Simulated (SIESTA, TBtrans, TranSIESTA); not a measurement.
# Green-function transport: In chain with one H atom in line, part 3 of 4

How does In chain with one H atom in line carry current as the voltage rises? The current runs along the third cell vector; the first and last atoms are layers of the leads.

SIESTA 5.4.2, TranSIESTA 5.4.2 and TBtrans 5.4.2; PBE, numerical atomic orbitals (SZP), PseudoDojo norm-conserving files converted to PSML; Green functions with half-infinite leads (the session's first sound run).

So far, transmission at the Fermi level: step 4 (transmission at zero bias, case first run) 2.81; step 6 (bias 0.1 V) 2.78. Also open channels of the lead: step 4 3.00.

### Step 7. Self-consistent junction under bias, bias 0.2 V

This step: PBE, numerical atomic orbitals (SZP), PseudoDojo norm-conserving files converted to PSML; open system by non-equilibrium Green functions (TranSIESTA 5.4.2).

The bias moves on to 0.2 V from the last converged density.

Contents of DEV.fdf:

```
SystemLabel DEV
NumberOfAtoms 11
NumberOfSpecies 2
%block ChemicalSpeciesLabel
  1 49 In
  2 1 H
%endblock ChemicalSpeciesLabel
LatticeConstant 1.0 Ang
%block LatticeVectors
  9.000000 0.000000 0.000000
  0.000000 9.000000 0.000000
  0.000000 0.000000 29.944400
%endblock LatticeVectors
AtomicCoordinatesFormat Ang
%block AtomicCoordinatesAndAtomicSpecies
  4.500000 4.500000 1.475000 1
  4.500000 4.500000 4.425000 1
  4.500000 4.500000 7.375000 1
  4.500000 4.500000 10.325000 1
  4.500000 4.500000 13.275000 1
  4.500000 4.500000 14.972200 2
  4.500000 4.500000 16.669400 1
  4.500000 4.500000 19.619400 1
  4.500000 4.500000 22.569400 1
  4.500000 4.500000 25.519400 1
  4.500000 4.500000 28.469400 1
%endblock AtomicCoordinatesAndAtomicSpecies
XC.Functional GGA
XC.Authors PBE
PAO.BasisSize SZP
PAO.EnergyShift 0.01 Ry
PAO.SplitNorm 0.15
Mesh.Cutoff 250 Ry
ElectronicTemperature 300 K
Spin non-polarized
MaxSCFIterations 120
SCF.MustConverge true
SCF.DM.Tolerance 0.002
SCF.H.Tolerance 0.03 eV
TS.SCF.DM.Tolerance 0.0001
TS.SCF.H.Tolerance 3.675e-04 Ry
SCF.Mixer.Method Pulay
SCF.Mixer.Weight 0.1
SCF.Mixer.History 4
WriteMullikenPop 1
%block kgrid.MonkhorstPack
  1 0 0 0.0
  0 1 0 0.0
  0 0 6 0.0
%endblock kgrid.MonkhorstPack
%block TS.Elecs
  Left
  Right
%endblock TS.Elecs
%block TS.Elec.Left
  HS ELEC.TSHS
  DM-init bulk
  chemical-potential Left
  semi-inf-direction -A3
  electrode-position 1
  bulk true
  Eta 0.0001 eV
  Out-of-core true
  tbt.Out-of-core false
%endblock TS.Elec.Left
%block TS.Elec.Right
  HS ELEC.TSHS
  DM-init bulk
  chemical-potential Right
  semi-inf-direction +A3
  electrode-position end -1
  bulk true
  Eta 0.0001 eV
  Out-of-core true
  tbt.Out-of-core false
%endblock TS.Elec.Right
%block TS.ChemPots
  Left
  Right
%endblock TS.ChemPots
%block TS.ChemPot.Left
  mu V/2
  contour.eq
    begin
      C-Left
      T-Left
    end
%endblock TS.ChemPot.Left
%block TS.Contour.C-Left
  part circle
  from -40.0 eV + V/2 to -10 kT + V/2
  points 25
  method g-legendre
%endblock TS.Contour.C-Left
%block TS.Contour.T-Left
  part tail
  from prev to inf
  points 10
  method g-fermi
%endblock TS.Contour.T-Left
%block TS.ChemPot.Right
  mu -V/2
  contour.eq
    begin
      C-Right
      T-Right
    end
%endblock TS.ChemPot.Right
%block TS.Contour.C-Right
  part circle
  from -40.0 eV - V/2 to -10 kT - V/2
  points 25
  method g-legendre
%endblock TS.Contour.C-Right
%block TS.Contour.T-Right
  part tail
  from prev to inf
  points 10
  method g-fermi
%endblock TS.Contour.T-Right
TS.Elecs.Neglect.Principal true
TS.Contours.Eq.Pole 2.5 eV
%block TS.Contours.nEq
  neq
%endblock TS.Contours.nEq
%block TS.Contour.nEq.neq
  part line
  from -|V|/2 - 5 kT to |V|/2 + 5 kT
  delta 0.02 eV
  method mid-rule
%endblock TS.Contour.nEq.neq
SaveElectrostaticPotential true
DM.UseSaveDM true
SolutionMethod transiesta
TS.Voltage 0.2 eV
TS.SCF.dQ.Converge false
TS.Contours.nEq.Eta 0.005 eV
```

Run with:

```
$ OMP_NUM_THREADS=1 mpirun -n 2 siesta DEV.fdf > main.scf0.2.out
```

The program printed:

```text
[...]
initatomlists: Number of atoms, orbitals, and projectors:     11   144   185
siesta: k-grid: Number of k-points = 4
ts: Voltage                                         =    0.2000 Volts
Attempting to read DM, EDM from TSDE file... Succeeded...
InitMesh: MESH = 90 x 90 x 288 = 2332800
[...]
iscf     Eharris(eV)        E_KS(eV)     FreeEng(eV)     dDmax    Ef(eV) dHmax(eV)
[...]
ts-scf:   11   -22499.025881   -22499.023158   -22499.023158  0.000266 -3.455735  0.016480
ts-q:    52.401    38.363     0.586    38.363     0.629 -0.216E-01
[...]
ts-q:    52.401    38.363     0.586    38.363     0.629 -0.210E-01
ts-scf:   14   -22499.019758   -22499.020316   -22499.020316  0.000038 -3.455735  0.001922
[...]
SCF Convergence by DM+H criterion
max |DM_out - DM_in|         :     0.0000376154
max |H_out - H_in|      (eV) :     0.0019222884
     Q(TS) - Q(dev)          :    -0.0210484326
SCF cycle converged after 14 iterations
Total charge                  [Q]  :    130.97895
Excess charge                [dQ]  : -2.10484E-02
siesta:         Total =  -18071.432222
siesta:         Fermi =      -3.455735
dhscf: Vacuum level (max, mean) =    0.103934   -0.054088 eV
Job completed
```

Wall time 26 s (2 MPI ranks of Arm Neoverse V1, shared host); peak memory 0.75 GiB.

Electrostatic, mean over the points within 1.5 Å of the atoms' projections. Table of potential energy less that at 0 V, bias 0.2 V by z:

```csv
z (Å),"potential energy less that at 0 V, bias 0.2 V (eV)"
0,0.100
2,0.0736
4,0.0419
6,0.0156
8,0.0153
10,-0.149
12,-0.0471
14,0.00117
16,-0.0296
18,-0.0375
20,-0.0508
22,-0.0914
24,-0.0737
26,-0.0708
28,-0.0818
```

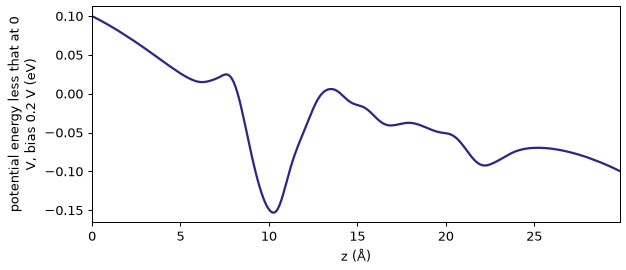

Potential energy less that at 0 V, bias 0.2 V, plotted against z.

The open region is not held to a fixed charge; it ends 0.021 electron under neutrality, which is small. Over a third of the bias falls in the electrode layers or within 2 Å of them; a longer scattering region was not tried.

### Step 8. Transmission and current under bias, bias 0.2 V

This step: PBE, numerical atomic orbitals (SZP), PseudoDojo norm-conserving files converted to PSML; open system by non-equilibrium Green functions (TBtrans 5.4.2).

Contents of TBT.fdf:

```
TS.Voltage 0.2 eV
%block TBT.k
  1 0 0 0.0
  0 1 0 0.0
  0 0 1 0.0
%endblock TBT.k
%block TBT.Contour.line
  from -2.0125 eV to 2.0125 eV
  delta 0.025 eV
  method mid-rule
%endblock TBT.Contour.line
TBT.T.Bulk true
TBT.DOS.Gf true
TBT.T.Eig 3
TBT.Elecs.Eta 0.0001 eV
TBT.DOS.A true
TBT.Current.Orb true
%include DEV.fdf
```

Run with:

```
$ OMP_NUM_THREADS=1 mpirun -n 2 tbtrans TBT.fdf > main.tbt0.2.out
```

The program printed:

```text
[set-up: chosen lines alone; mixer, timer, moment and ruler lines and repeats of a warning are left out throughout]
                           *  WELCOME TO TBtrans  *
reinit: Reading from file TBT.fdf
reinit: System Label: DEV
tbt: Number of transport k-points = 1
tbt: Electronic temperature (reference)             =  300.0000 K
tbt: Voltage                                        =    0.2000 Volts
tbt:           >> Electrodes <<
tbt: >> Left
tbt:   Chemical shift                               =    0.100000 eV
tbt:   Electronic temperature                       =  300.000000 K
[...]
tbt:   Chemical shift                               =   -0.100000 eV
tbt:   Electronic temperature                       =  300.000000 K
tbt:   Electrode self-energy imaginary Eta          =  0.1000E-03 eV
ts:              >> TBtrans contour <<
 Left principal cell is perfect!
 Right principal cell is perfect!
Region (5): [A]-device
  [ 4 -- 8 ]
  [ 1 -- 3 ]
  [ 4 -- 5 ]
  [ 9 -- 11 ]
  [ 7 -- 8 ]
Region (2): [TRI] device region
tbt: [memory] sum of electrode and sparse: 471.094 kB
tbt: Estimated file size of DEV.TBT.nc: 2.120 MB
[...]
Currents (ensure entire Fermi function window):
Left -> Right, V [V] / I [A]: 0.200000     V / 0.162275E-04 A
Left -> Right, V [V] / P [W]: 0.200000     V / -.127600E-05 W
```

The job ended after 1.4 s (2 MPI ranks; peak memory 0.18 GiB).

One spin; bias 0.2 V; set to 0 where a lead has no channel. The transmission by energy, zero at the mean Fermi level:

| energy (eV) | transmission |
| --- | --- |
| -2.0000 | 0 |
| -1.7500 | 0 |
| -1.5000 | 0 |
| -1.2500 | 0 |
| -1.0000 | 0.448 |
| -0.7500 | 0.638 |
| -0.5000 | 0.730 |
| -0.2500 | 0.785 |
| 0.0000 | 2.47 |
| 0.2500 | 2.73 |
| 0.5000 | 2.75 |
| 0.7500 | 2.77 |
| 1.0000 | 2.79 |
| 1.1500 | 2.79 |
| 1.2500 | 2.79 |
| 1.5000 | 2.76 |
| 1.7500 | 2.72 |
| 2.0000 | 2.67 |

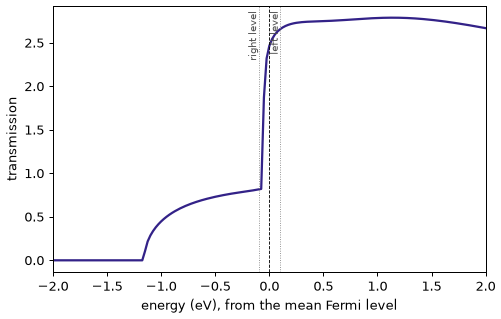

Transmission, plotted against energy.

The current is 32.5 μA for both spins, so I/V is 2.09 G0. TBtrans prints one spin, half of that.

### Step 9. Self-consistent junction under bias, bias 0.4 V

This step: PBE, numerical atomic orbitals (SZP), PseudoDojo norm-conserving files converted to PSML; open system by non-equilibrium Green functions (TranSIESTA 5.4.2).

The bias moves on to 0.4 V from the last converged density.

DEV.fdf, as its differences from that of step 7:

```diff
@@ -134,3 +134,3 @@
 SolutionMethod transiesta
-TS.Voltage 0.2 eV
+TS.Voltage 0.4 eV
 TS.SCF.dQ.Converge false
```

Run with:

```
$ OMP_NUM_THREADS=1 mpirun -n 2 siesta DEV.fdf > main.scf0.4.out
```

The program printed:

```text
[...]
initatomlists: Number of atoms, orbitals, and projectors:     11   144   185
siesta: k-grid: Number of k-points = 4
ts: Voltage                                         =    0.4000 Volts
Attempting to read DM, EDM from TSDE file... Succeeded...
InitMesh: MESH = 90 x 90 x 288 = 2332800
[...]
iscf     Eharris(eV)        E_KS(eV)     FreeEng(eV)     dDmax    Ef(eV) dHmax(eV)
[...]
ts-scf:   13   -22498.947275   -22498.968647   -22498.968647  0.000750 -3.455735  0.025214
ts-q:    52.403    38.363     0.556    38.363     0.618 -0.595E-01
[...]
ts-q:    52.404    38.363     0.556    38.363     0.618 -0.588E-01
ts-scf:   16   -22498.964879   -22498.967002   -22498.967002  0.000042 -3.455735  0.003102
[...]
SCF Convergence by DM+H criterion
max |DM_out - DM_in|         :     0.0000420267
max |H_out - H_in|      (eV) :     0.0031020229
     Q(TS) - Q(dev)          :    -0.0587525580
SCF cycle converged after 16 iterations
Total charge                  [Q]  :    130.94125
Excess charge                [dQ]  : -5.87526E-02
siesta:         Total =  -18071.378909
siesta:         Fermi =      -3.455735
dhscf: Vacuum level (max, mean) =    0.203914   -0.122001 eV
Job completed
```

The job ended after 28 s (2 MPI ranks; peak memory 0.75 GiB).

Electrostatic, mean over the points within 1.5 Å of the atoms' projections. The potential energy less that at 0 V, bias 0.4 V by z:

| z (Å) | potential energy less that at 0 V, bias 0.4 V (eV) |
| --- | --- |
| 0.0 | 0.200 |
| 2.5 | 0.131 |
| 5.0 | 0.0449 |
| 7.5 | 0.0463 |
| 10.0 | -0.382 |
| 12.5 | -0.136 |
| 15.0 | -0.100 |
| 17.5 | -0.127 |
| 20.0 | -0.164 |
| 22.5 | -0.198 |
| 25.0 | -0.153 |
| 27.5 | -0.160 |

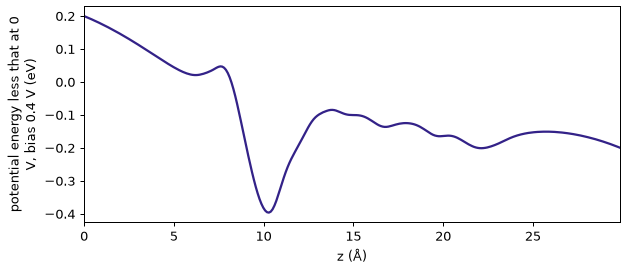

Potential energy less that at 0 V, bias 0.4 V, plotted against z.

The open region is not held to a fixed charge; it ends 0.059 electron under neutrality, which can shift levels. The potential overshoots the leads' levels inside the junction.

### Step 10. Transmission and current under bias, bias 0.4 V

This step: PBE, numerical atomic orbitals (SZP), PseudoDojo norm-conserving files converted to PSML; open system by non-equilibrium Green functions (TBtrans 5.4.2).

TBT.fdf, as its differences from that of step 8:

```diff
@@ -1,2 +1,2 @@
-TS.Voltage 0.2 eV
+TS.Voltage 0.4 eV
 %block TBT.k
```

Run with:

```
$ OMP_NUM_THREADS=1 mpirun -n 2 tbtrans TBT.fdf > main.tbt0.4.out
```

The program printed:

```text
[set-up: chosen lines alone; mixer, timer, moment and ruler lines and repeats of a warning are left out throughout]
                           *  WELCOME TO TBtrans  *
reinit: Reading from file TBT.fdf
reinit: System Label: DEV
tbt: Number of transport k-points = 1
tbt: Electronic temperature (reference)             =  300.0000 K
tbt: Voltage                                        =    0.4000 Volts
tbt:           >> Electrodes <<
tbt: >> Left
tbt:   Chemical shift                               =    0.200000 eV
tbt:   Electronic temperature                       =  300.000000 K
[...]
tbt:   Chemical shift                               =   -0.200000 eV
tbt:   Electronic temperature                       =  300.000000 K
tbt:   Electrode self-energy imaginary Eta          =  0.1000E-03 eV
ts:              >> TBtrans contour <<
 Left principal cell is perfect!
 Right principal cell is perfect!
Region (5): [A]-device
  [ 4 -- 8 ]
  [ 1 -- 3 ]
  [ 4 -- 5 ]
  [ 9 -- 11 ]
  [ 7 -- 8 ]
Region (2): [TRI] device region
tbt: [memory] sum of electrode and sparse: 471.094 kB
tbt: Estimated file size of DEV.TBT.nc: 2.120 MB
[...]
Currents (ensure entire Fermi function window):
Left -> Right, V [V] / I [A]: 0.400000     V / 0.207195E-04 A
Left -> Right, V [V] / P [W]: 0.400000     V / -.304883E-05 W
```

It took 1.4 s on 2 MPI ranks; peak memory 0.18 GiB.

One spin; bias 0.4 V; set to 0 where a lead has no channel. Table of transmission by energy, zero at the mean Fermi level:

```csv
energy (eV),transmission
-2.0000,0
-1.7500,0
-1.5000,0
-1.2500,0
-1.0000,0.348
-0.7500,0.637
-0.5000,0.744
-0.2500,0.804
0.0000,0.842
0.2500,2.46
0.5000,2.63
0.7500,2.75
1.0000,2.83
1.1750,2.85
1.2500,2.85
1.5000,2.80
1.7500,2.72
2.0000,2.62
```

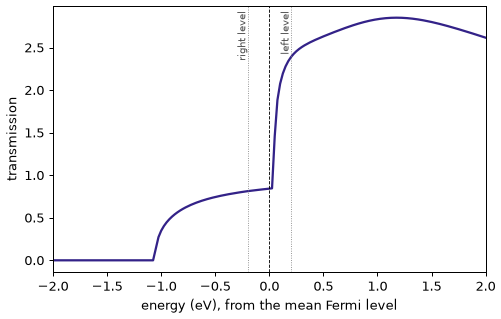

Transmission, plotted against energy.

The current is 41.4 μA for both spins, so I/V is 1.34 G0. TBtrans prints one spin, half of that. It rests on the potential of the step before, which overshoots the leads' levels, so it shares that doubt.

### Step 11. Self-consistent junction under bias, bias 0.7 V

This step: PBE, numerical atomic orbitals (SZP), PseudoDojo norm-conserving files converted to PSML; open system by non-equilibrium Green functions (TranSIESTA 5.4.2).

The bias moves on to 0.7 V from the last converged density.

DEV.fdf, as its differences from that of step 9:

```diff
@@ -134,3 +134,3 @@
 SolutionMethod transiesta
-TS.Voltage 0.4 eV
+TS.Voltage 0.7 eV
 TS.SCF.dQ.Converge false
```

Run with:

```
$ OMP_NUM_THREADS=1 mpirun -n 2 siesta DEV.fdf > main.scf0.7.out
```

The program printed:

```text
[...]
initatomlists: Number of atoms, orbitals, and projectors:     11   144   185
siesta: k-grid: Number of k-points = 4
ts: Voltage                                         =    0.7000 Volts
Attempting to read DM, EDM from TSDE file... Succeeded...
InitMesh: MESH = 90 x 90 x 288 = 2332800
[...]
iscf     Eharris(eV)        E_KS(eV)     FreeEng(eV)     dDmax    Ef(eV) dHmax(eV)
[...]
ts-scf:   13   -22498.916270   -22498.913235   -22498.913235  0.000331 -3.455735  0.045330
ts-q:    52.389    38.363     0.546    38.363     0.607 -0.936E-01
[...]
ts-q:    52.387    38.363     0.546    38.363     0.608 -0.961E-01
ts-scf:   16   -22498.895495   -22498.896564   -22498.896564  0.000032 -3.455735  0.004422
[...]
SCF Convergence by DM+H criterion
max |DM_out - DM_in|         :     0.0000316165
max |H_out - H_in|      (eV) :     0.0044220758
     Q(TS) - Q(dev)          :    -0.0960903171
SCF cycle converged after 16 iterations
Total charge                  [Q]  :    130.90391
Excess charge                [dQ]  : -9.60903E-02
siesta:         Total =  -18071.308471
siesta:         Fermi =      -3.455735
dhscf: Vacuum level (max, mean) =    0.353891   -0.204745 eV
Job completed
```

Wall time 29 s (2 MPI ranks); peak memory 0.75 GiB.

Electrostatic, mean over the points within 1.5 Å of the atoms' projections. The potential energy less that at 0 V, bias 0.7 V by z:

| z (Å) | potential energy less that at 0 V, bias 0.7 V (eV) |
| --- | --- |
| 0 | 0.350 |
| 2 | 0.269 |
| 4 | 0.166 |
| 6 | 0.0855 |
| 8 | 0.111 |
| 10 | -0.625 |
| 12 | -0.373 |
| 14 | -0.225 |
| 16 | -0.253 |
| 18 | -0.248 |
| 20 | -0.308 |
| 22 | -0.355 |
| 24 | -0.302 |
| 26 | -0.278 |
| 28 | -0.300 |

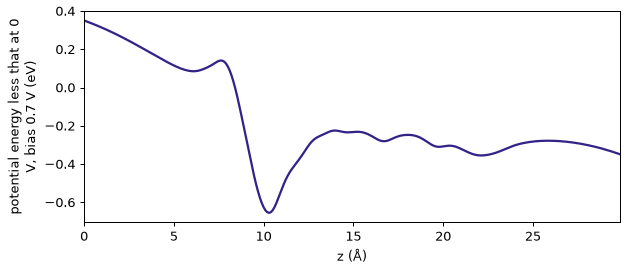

Potential energy less that at 0 V, bias 0.7 V, plotted against z.

The open region is not held to a fixed charge; it ends 0.096 electron under neutrality, which can shift levels. The potential overshoots the leads' levels inside the junction.

### Step 12. Comparing the runs

The series side by side:

```
bias (V)  excess charge of the open region (e)
     0.1                              -0.00108
     0.2                                -0.021
     0.4                               -0.0588
     0.7                               -0.0961
```

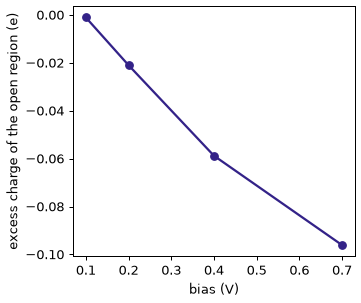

The series as plots.

The potential energy less that at 0 V (0.1) oscillates, so the rows of the table below give means over windows of 5.72 Å about each position, cut where the curve ends. Its maxima inside the range that stand out by 2 % of the span (Å: eV): 7.6: 0.0308, 13.3: 0.0155, 19.4: -0.00556, 24.7: -0.0346. Its minima: 5.9: 0.0251, 10.3: -0.0262, 16.7: -0.0138, 22.3: -0.0436.

The runs together. Table of potential energy less that at 0 V by z; means over each step:

| z (Å) | 0.1 (eV) | 0.2 (eV) | 0.4 (eV) | 0.7 (eV) |
| --- | --- | --- | --- | --- |
| 2.86 | 0.0368 | 0.0595 | 0.116 | 0.222 |
| 8.58 | 0.00546 | -0.0501 | -0.137 | -0.191 |
| 14.30 | 0.00118 | -0.0217 | -0.122 | -0.273 |
| 20.02 | -0.0188 | -0.0592 | -0.162 | -0.302 |
| 25.74 | -0.0380 | -0.0756 | -0.161 | -0.295 |

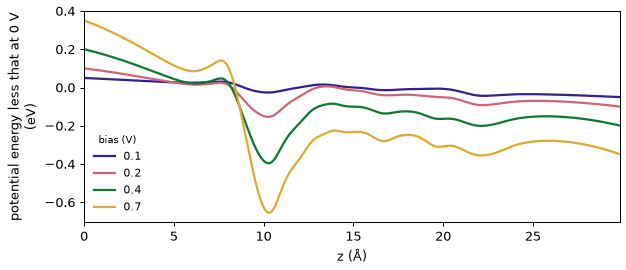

Potential energy less that at 0 V against z.

### Step 13. Transmission and current under bias, bias 0.7 V

This step: PBE, numerical atomic orbitals (SZP), PseudoDojo norm-conserving files converted to PSML; open system by non-equilibrium Green functions (TBtrans 5.4.2).

TBT.fdf, as its differences from that of step 10:

```diff
@@ -1,2 +1,2 @@
-TS.Voltage 0.4 eV
+TS.Voltage 0.7 eV
 %block TBT.k
```

Run with:

```
$ OMP_NUM_THREADS=1 mpirun -n 2 tbtrans TBT.fdf > main.tbt0.7.out
```

The program printed:

```text
[set-up: chosen lines alone; mixer, timer, moment and ruler lines and repeats of a warning are left out throughout]
                           *  WELCOME TO TBtrans  *
reinit: Reading from file TBT.fdf
reinit: System Label: DEV
tbt: Number of transport k-points = 1
tbt: Electronic temperature (reference)             =  300.0000 K
tbt: Voltage                                        =    0.7000 Volts
tbt:           >> Electrodes <<
tbt: >> Left
tbt:   Chemical shift                               =    0.350000 eV
tbt:   Electronic temperature                       =  300.000000 K
[...]
tbt:   Chemical shift                               =   -0.350000 eV
tbt:   Electronic temperature                       =  300.000000 K
tbt:   Electrode self-energy imaginary Eta          =  0.1000E-03 eV
ts:              >> TBtrans contour <<
 Left principal cell is perfect!
 Right principal cell is perfect!
Region (5): [A]-device
  [ 4 -- 8 ]
  [ 1 -- 3 ]
  [ 4 -- 5 ]
  [ 9 -- 11 ]
  [ 7 -- 8 ]
Region (2): [TRI] device region
tbt: [memory] sum of electrode and sparse: 471.094 kB
tbt: Estimated file size of DEV.TBT.nc: 2.120 MB
[...]
Currents (ensure entire Fermi function window):
Left -> Right, V [V] / I [A]: 0.700000     V / 0.297917E-04 A
Left -> Right, V [V] / P [W]: 0.700000     V / -.838930E-05 W
```

Wall time 1.4 s (2 MPI ranks); peak memory 0.18 GiB.

One spin; bias 0.7 V; set to 0 where a lead has no channel. Table of transmission by energy, zero at the mean Fermi level:

| energy (eV) | transmission |
| --- | --- |
| -2.0000 | 0 |
| -1.7500 | 0 |
| -1.6000 | 0.615 |
| -1.5000 | 0 |
| -1.2500 | 0 |
| -1.0000 | 0 |
| -0.7500 | 0.597 |
| -0.5000 | 0.758 |
| -0.2500 | 0.826 |
| 0.0000 | 0.864 |
| 0.2500 | 1.89 |
| 0.5000 | 2.53 |
| 0.7500 | 2.79 |
| 1.0000 | 2.90 |
| 1.0500 | 2.90 |
| 1.2500 | 2.86 |
| 1.5000 | 2.75 |
| 1.7500 | 2.61 |
| 2.0000 | 2.47 |

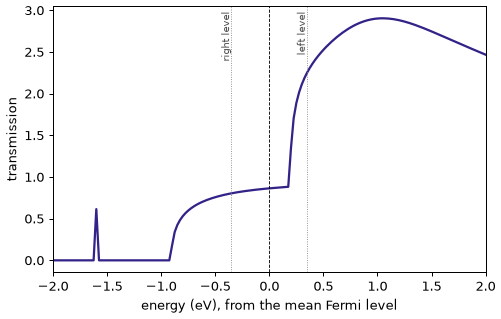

Transmission against energy.

The current is 59.6 μA for both spins, so I/V is 1.10 G0. TBtrans prints one spin, half of that. It rests on the potential of the step before, which overshoots the leads' levels, so it shares that doubt.

### Step 14. Side by side

The runs compared:

| bias (V) | current (A, both spins) |
| --- | --- |
| 0.1 | 2.11e-5 |
| 0.2 | 3.25e-5 |
| 0.4 | 4.14e-5 |
| 0.7 | 5.96e-5 |

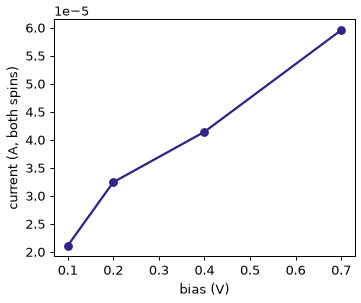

The series as plots.

The runs together. Table of transmission by energy, zero at the mean Fermi level:

| energy (eV) | 0.1 | 0.2 | 0.4 | 0.7 |
| --- | --- | --- | --- | --- |
| -2.000 | 0.355 | 0 | 0 | 0 |
| -1.600 | 0 | 0 | 0 | 0.615 |
| -1.500 | 0 | 0 | 0 | 0 |
| -1.000 | 0.464 | 0.448 | 0.348 | 0 |
| -0.500 | 0.725 | 0.730 | 0.744 | 0.758 |
| 0.000 | 2.78 | 2.47 | 0.842 | 0.864 |
| 0.300 | 2.82 | 2.74 | 2.51 | 2.11 |
| 0.500 | 2.81 | 2.75 | 2.63 | 2.53 |
| 1.000 | 2.77 | 2.79 | 2.83 | 2.90 |
| 1.150 | 2.76 | 2.79 | 2.85 | 2.89 |
| 1.175 | 2.75 | 2.79 | 2.85 | 2.89 |
| 1.500 | 2.72 | 2.76 | 2.80 | 2.75 |
| 2.000 | 2.66 | 2.67 | 2.62 | 2.47 |

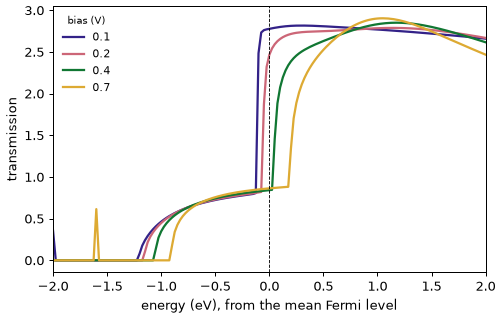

Transmission, plotted against energy.

### Step 15. The I-V curve, case first run

This step: PBE, numerical atomic orbitals (SZP), PseudoDojo norm-conserving files converted to PSML; open system by non-equilibrium Green functions (SIESTA post-processed).

The currents of all voltages are gathered, beside the estimate that a fixed zero-bias T(E) would give.

The current through one cell, both spins by bias:

| bias (V) | self-consistent (μA) | from the zero-bias transmission (μA) |
| --- | --- | --- |
| 0.000 | 0 | 0 |
| 0.100 | 21.1 | 21.7 |
| 0.200 | 32.5 | 43.2 |
| 0.400 | 41.4 | 80.3 |
| 0.700 | 59.6 | 123 |

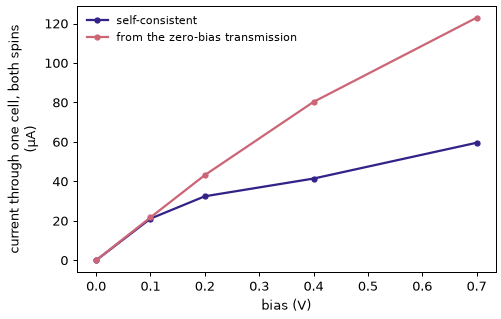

Current through one cell, both spins, plotted against bias.

(Part 3 of 4 ends here.)

[Logs are printed without paths, hosts, clocks, repeated set-up lines and the standing remarks that a program may print on its own settings, such as how far it seeks lower states.]

[Hosts, paths, dates, database ids (printed as entryN), source tags and the programs' standing remarks are cut or masked in the printed files.]

[The hand estimate by Mott's formula is printed only where it lies within 25 % of the full integral.]
